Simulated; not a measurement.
```cif
data_structure
_symmetry_space_group_name_H-M 'P 1'
_symmetry_Int_Tables_number 1
_cell_length_a 4.1577
_cell_length_b 4.1577
_cell_length_c 12.6530
_cell_angle_alpha 90.000
_cell_angle_beta 90.000
_cell_angle_gamma 120.000
_cell_volume 189.42
loop_
_atom_site_label
_atom_site_type_symbol
_atom_site_fract_x
_atom_site_fract_y
_atom_site_fract_z
_atom_site_occupancy
Fe1 Fe 0.66667 0.33333 0.92376 1
Fe2 Fe 0.00000 0.00000 0.59043 1
Fe3 Fe 0.33333 0.66667 0.25710 1
Fe4 Fe 0.66667 0.33333 0.73825 1
Fe5 Fe 0.00000 0.00000 0.40492 1
Fe6 Fe 0.33333 0.66667 0.07159 1
Fe7 Fe 0.33333 0.66667 0.87368 1
Fe8 Fe 0.66667 0.33333 0.54035 1
Fe9 Fe 0.00000 0.00000 0.20702 1
Fe10 Fe 0.00000 0.00000 0.79418 1
Fe11 Fe 0.33333 0.66667 0.46085 1
Fe12 Fe 0.66667 0.33333 0.12752 1
Pt1 Pt 0.33333 0.66667 0.67012 1
Pt2 Pt 0.66667 0.33333 0.33679 1
Pt3 Pt 0.00000 0.00000 0.00345 1
```

Space group R3m; a structure generated by program, which may or may not match a known phase; the SCF solution may not be the lowest one; the program warned that another magnetic order may lie lower; spin-polarised.

Level of theory: DFT PBE, scalar-relativistic, plane waves, PAW.

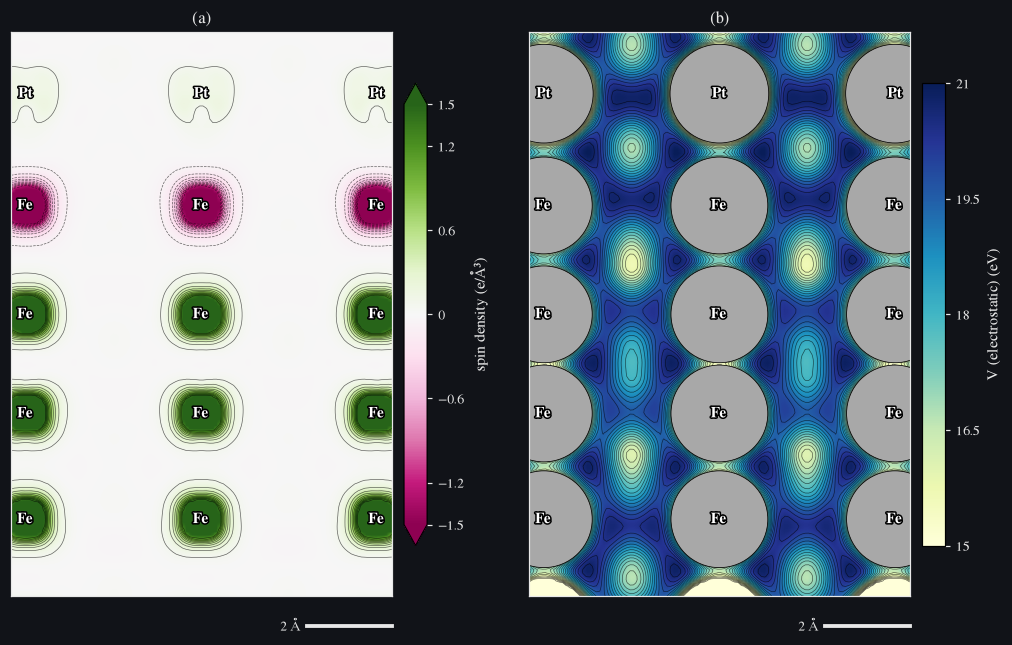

Fe4Pt. (a) spin density; (b) electrostatic potential energy of an electron on the (010) plane of the conventional cell. Grey discs cover the atomic cores in the potential map.

Core electrons are frozen (PAW), and the valence fields are smoothed inside the atomic spheres.

**Interpret the plot.**

- The section cuts through Fe and Pt sites.
- The largest spin moments sit on Fe: +2.5 μB (×9) and −2.4 μB (×3) in one cell of 15 atoms, with smaller moments on Pt (up to +0.33 μB): ferrimagnetic (opposed moments on unlike sites) in this solution. The cell of the calculation (5 atoms) carries 5.4 μB of net spin moment.
- Outside the cores the potential energy rises away from the atoms and is highest about 1.6 Å from the nearest atoms; its zero is arbitrary.

The PBE cell relaxation behind this (5 atoms in its input) took 4.9 min of wall time on 4 threads of Intel Xeon at 2.7 GHz, with a peak memory of 1.3 GiB. Command: `dft run input.yaml --threads 4 --pin off --max-ram 8192MiB --backend cpu --events-out ev --progress --plain --runs-dir out`. The host was shared, so the time is rough. The program was a development build.
